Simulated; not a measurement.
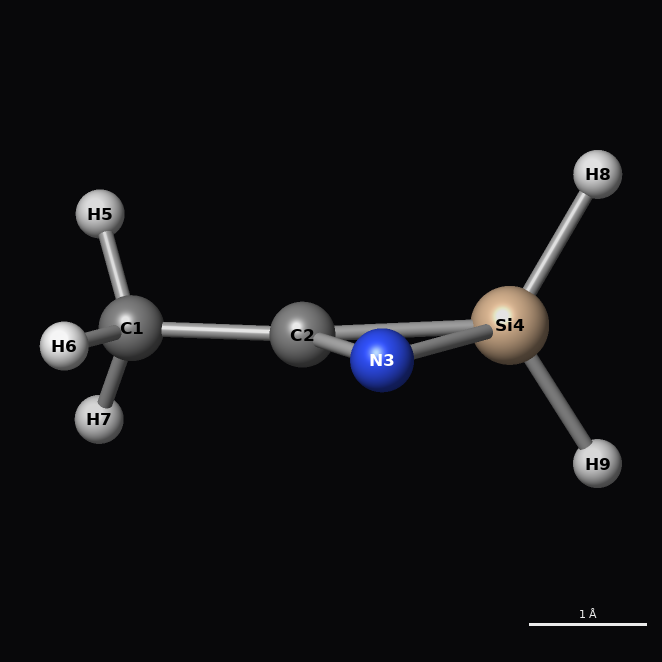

Atoms carry their numbers in the input. The geometry was computed by an optimisation with PBE-D4/def2-SVP. No frequency run is at hand to confirm it as a minimum.

Describe the coordination of atom 1.

Answer. C1 has 4 neighbours (C2 at 1.49, H5 at 1.11, H6 at 1.11, H7 at 1.11 Å); the arrangement is tetrahedral.

Which bond is the longest?

Answer. N3–Si4, 1.848 Å.

What is the dihedral angle C1–C2–N3–Si4?

Answer. 180° in size, that is anti.

The calculation behind this (9 atoms in its input) needed 14 s of wall time on 2 threads of Arm Neoverse V2. The host was shared, and the program was a development build.
